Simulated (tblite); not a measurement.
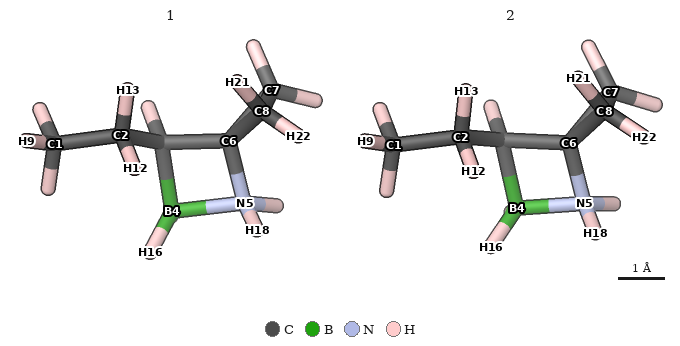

Two geometries of C₆H₁₄BN, drawn at one scale. One is the start of a relaxation, the other its converged end. The picture is a stick view, seen at a tilt.

These are results of GFN2-xTB geometry optimisation, gas phase in tblite, not measurements. 

Which of the two is the end point?

Answer. Structure 1 is the relaxed one. The atom that moves furthest after the best rigid fit is the B atom (0.16 Å). By element the largest moves are B 0.16 Å, H 0.15 Å, C 0.08 Å, N 0.01 Å. Near-neighbour distances that change, for instance: B–N 1.540 → 1.673 Å, C–H 1.119 → 1.079 Å, H–N 1.053 → 1.016 Å, C–C 1.534 → 1.503 Å. Among the angles between lasting bonds that change: H–C–H 123.0° → 113.5°, H–C–H 122.2° → 113.6°, C–C–H 115.9° → 108.1°. Over 41 geometry steps the energy falls by 0.691 eV. The run took 0.46 s on 1 thread of Arm Neoverse N1, on a shared host.
